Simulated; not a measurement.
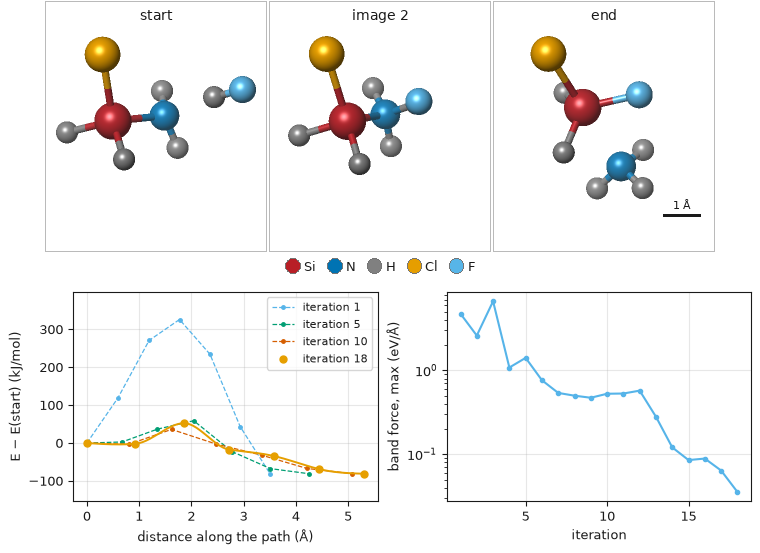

A search for the minimum-energy path of SiNH₅ClF by the nudged elastic band. Images are numbered from 0 (start) to 6 (end). The plot follows the band through its iterations. A ball-and-stick model, seen from a free direction.

The calculation used RKS PBE0-D4/def2-SVP.

The input:
```yaml
crystal:
  periodic: [false, false, false]
  atoms:
    - {symbol: Si, position_ang: [-0.773472, -0.662079, -0.482231]}
    - {symbol: N, position_ang: [0.804074, -0.055586, -0.073147]}
    - {symbol: H, position_ang: [-0.768906, -1.658211, -1.579500]}
    - {symbol: H, position_ang: [-1.348538, -1.232720, 0.753134]}
    - {symbol: Cl, position_ang: [-1.882835, 0.921713, -1.133464]}
    - {symbol: H, position_ang: [0.645473, 1.198075, 1.107463]}
    - {symbol: F, position_ang: [0.590791, 1.836286, 1.808577]}
    - {symbol: H, position_ang: [1.334487, 0.355846, -0.831322]}
    - {symbol: H, position_ang: [1.398926, -0.703222, 0.430388]}
basis:
  gaussian: {orbitals: def2-SVP}
hamiltonian: {xc: pbe0, dispersion: d4}
neb:
  images: 5
  climbing: true
  max_iterations: 40
  initial_path: idpp
  final_atoms:
    - {symbol: Si, position_ang: [-0.984979, 0.083706, -0.180197]}
    - {symbol: N, position_ang: [1.281125, -0.175199, 0.223830]}
    - {symbol: H, position_ang: [-0.552470, -0.426907, -1.494429]}
    - {symbol: H, position_ang: [-1.039565, -0.819175, 0.984637]}
    - {symbol: Cl, position_ang: [-3.035988, 0.335268, -0.543281]}
    - {symbol: H, position_ang: [1.503369, 0.143025, 1.160525]}
    - {symbol: F, position_ang: [-0.580253, 1.603721, 0.139832]}
    - {symbol: H, position_ang: [1.814880, 0.391137, -0.426083]}
    - {symbol: H, position_ang: [1.593880, -1.135477, 0.135067]}
```

Run as
```bash
dft run in.yaml --threads 4 --pin off --events-out ev --progress --plain --max-ram 9574MiB
```

Q: How did the profile develop, and is the result final?

A: The run is converged, with reservations. The band converged in 18 iterations. The largest component of the band force went from 4.7 to 0.036 eV/Å. The climbing image converged on the top of the path. The largest force component is 0.27 eV/Å at the start and 0.78 eV/Å at the end; unless such forces sit on atoms held in place, that end is no minimum, and the barrier measured from it can be far off. The first iteration put the highest image at 325.9 kJ/mol. Forward barrier 52.3 kJ/mol, backward barrier 133.2 kJ/mol, with image 2 at the top; the reaction energy is −80.9 kJ/mol.

Run time: the run behind this (9 atoms in its input) took 2 min on 4 threads of Arm Neoverse V1. The host was shared with other jobs. The program was a development build.
